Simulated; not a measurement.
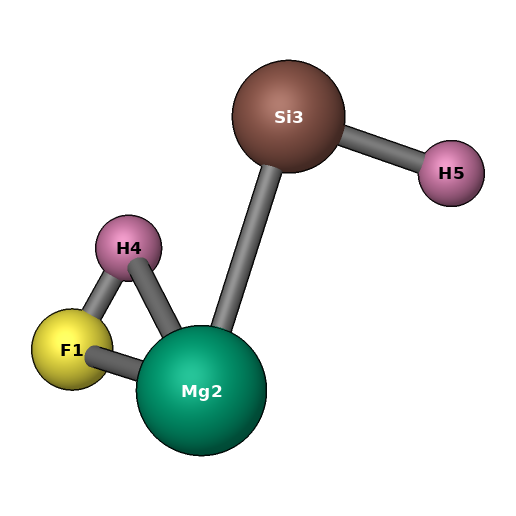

The questions are on Mulliken charges. The species is neutral and a spin doublet. The geometry was computed by an optimisation with PBE-D4/def2-SVP. No frequency run is at hand to confirm it as a minimum. Properties computed with UKS PBE-D4/def2-SVP.

List the Mulliken charges.

```csv
atom,value (e)
F1,−0.20
Mg2,0.15
Si3,−0.17
H4,0.26
H5,−0.05
```

Mulliken values depend strongly on the basis set and can even reverse the polarity of a bond.

The run behind this (5 atoms in its input) needed 26 s of wall time on 2 threads of Intel Xeon Platinum 8488C. The host was shared, and the program was a development build.
